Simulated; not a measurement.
# States layer by layer in Ca/Pb(111)

The density of states of Ca/Pb(111), projected onto the atoms of each layer (PBE, 5 × 5 k-points in the plane). Symbols along the top name the layers, the dashed line is the Fermi level. The brightest or darkest 1 % of values share one colour.

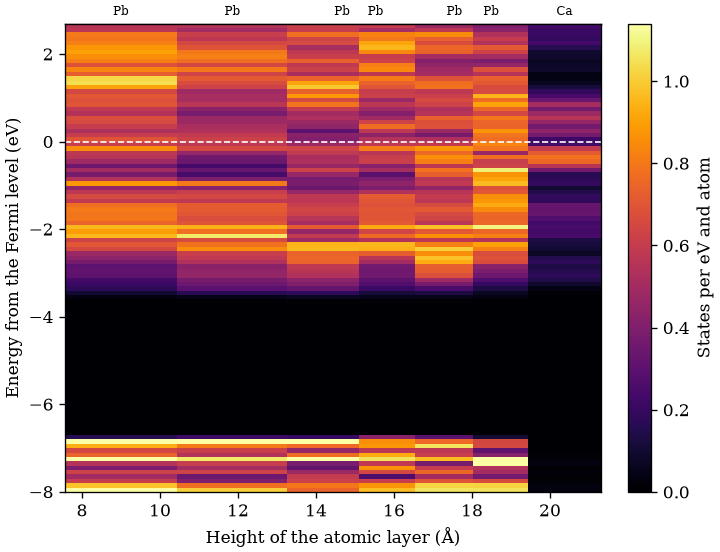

Within 1 eV of the Fermi level the Pb layer at 18.5 Å has the most states, 0.79 per eV and atom, and the Ca layer at 20.4 Å the fewest, 0.43. There is one Ca atom to 21.2 Å² of surface. Ca sits on the upper face alone, in fcc hollows; whether it would rather sit elsewhere isn't told here. The lower face is bare. Only some of the empty bands were computed, so the map stops below the last of them and may lack states near its top. Spin–orbit coupling is left out.

Run time: 12 min on 4 threads of Arm Neoverse V2, shared host (relaxation of atoms and DOS, PBE, CaPb8, 18 atoms, k-mesh 5×5×1, cutoff 420 eV).
